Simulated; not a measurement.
```xyz
11

C    -1.3644    0.7111    0.5385
O    -0.2410    1.2278   -0.1353
B     0.8186    0.4827   -0.5089
C     0.9932   -1.0579   -0.2706
F     1.7792    1.1652   -1.1360
H    -1.4585    1.2071    1.5069
H    -2.2591    0.9243   -0.0500
H    -1.2940   -0.3677    0.6981
H     0.9476   -1.3070    0.7940
H     1.9474   -1.4128   -0.6601
H     0.1963   -1.6298   -0.7560
```

Geometry: PBE0-D4/def2-TZVP.

The calculation used RKS PBE0-D4/def2-TZVPP.

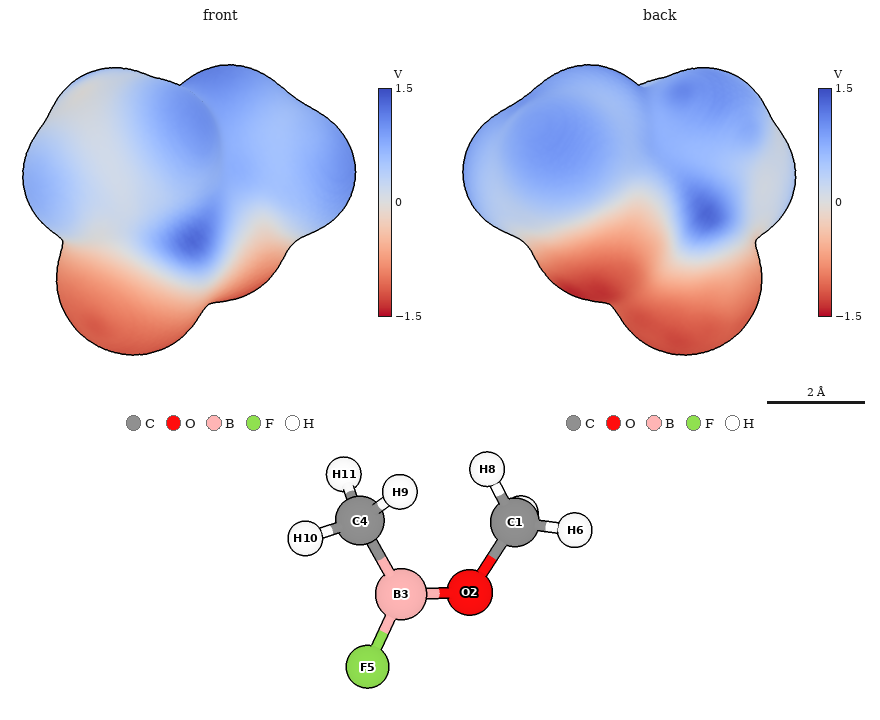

C2H6BFO (SMILES COB(C)F). The electrostatic potential painted on the density surface at 0.002 e/bohr³, seen from the front and from behind; red is negative and blue positive. The bare structure is drawn below in the same view.

Describe the electrostatic potential map.

The most negative region (about −1.3 V) lies over O2, the most positive (about +1.2 V) over B3. O2 is a likely acceptor of a hydrogen bond.

Run time: a run of the PBE0-D4/def2-TZVPP single point behind this (11 atoms in its input) took 2.4 s of wall time on 4 threads of Arm Neoverse V1. The host was shared, and the program was a development build.
